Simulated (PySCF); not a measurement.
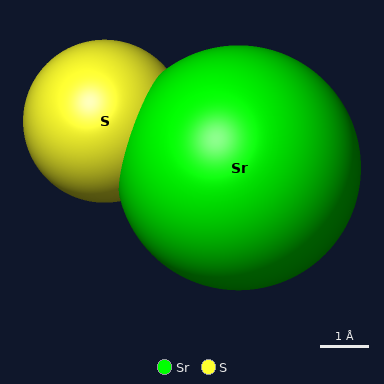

A diatomic species, drawn at its BP86/3-21G (UKS) bond length. The species is neutral and a spin triplet. Singly occupied orbitals: σ↑ π↑. Program: PySCF 2.14.0; non-relativistic.

Give the equilibrium distance, the harmonic wavenumber and the dissociation energy to ground-configuration atoms with BP86/3-21G (UKS); MP2/3-21G (UHF); SCS-MP2/3-21G (UHF); r2SCAN/3-21G (UKS).

The species is SrS.

```json
{"level": "BP86/3-21G (UKS)", "r_e (Å)": "3.020", "ω_e (cm⁻¹)": "214", "D_e (eV)": "1.93"}
{"level": "MP2/3-21G (UHF)", "r_e (Å)": "3.034", "ω_e (cm⁻¹)": "226", "D_e (eV)": "1.50"}
{"level": "SCS-MP2/3-21G (UHF)", "r_e (Å)": "3.034", "ω_e (cm⁻¹)": "226", "D_e (eV)": "1.44"}
{"level": "r2SCAN/3-21G (UKS)", "r_e (Å)": "3.002", "ω_e (cm⁻¹)": "226", "D_e (eV)": "2.23"}
```
